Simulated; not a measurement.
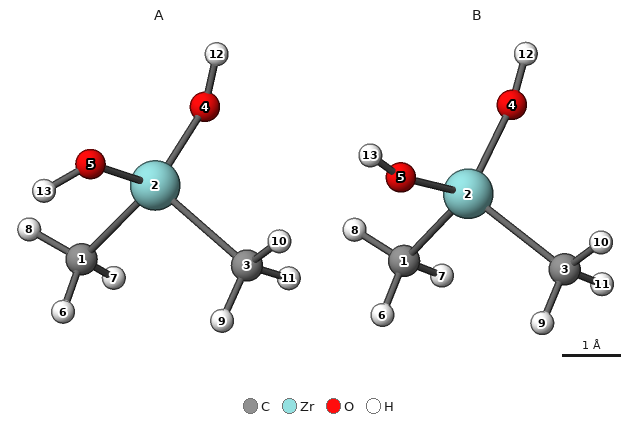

Two geometries of C2H8O2Zr, drawn at one scale. One is the start of a relaxation, the other its converged end. The picture is a ball-and-stick view, seen at a tilt.

All numbers below come from RKS PBE0-D4/def2-TZVP. Set-up: force threshold 0.005 eV/Å; at most 150 steps.

> Which one is relaxed?

Structure B is the relaxed one. The start comes from GFN2-xTB. The atom that moves furthest after the best rigid fit is H13 (0.83 Å). By element the largest moves are H 0.83 Å, O 0.29 Å, Zr 0.18 Å, C 0.17 Å. Some distances before and after: Zr2–O4 1.894 → 1.920 Å, O4–H12 0.964 → 0.952 Å, C1–Zr2 2.241 → 2.230 Å, C1–H6 1.105 → 1.097 Å. Among the angles between lasting bonds that change: Zr2–O5–H13 127.4° → 164.9°, Zr2–O4–H12 131.4° → 164.9°, C1–Zr2–O5 103.4° → 108.1°. After 11 accepted moves (13 points after the start) the energy has fallen by 0.279 eV. Largest force component: 1.7 eV/Å at the start, 0.00079 eV/Å at the end. The line search rejected the trial steps at points 4, 9 of the run, counted from 0. The run took 58 s on 4 threads of Arm Neoverse V2, with other jobs on the host.
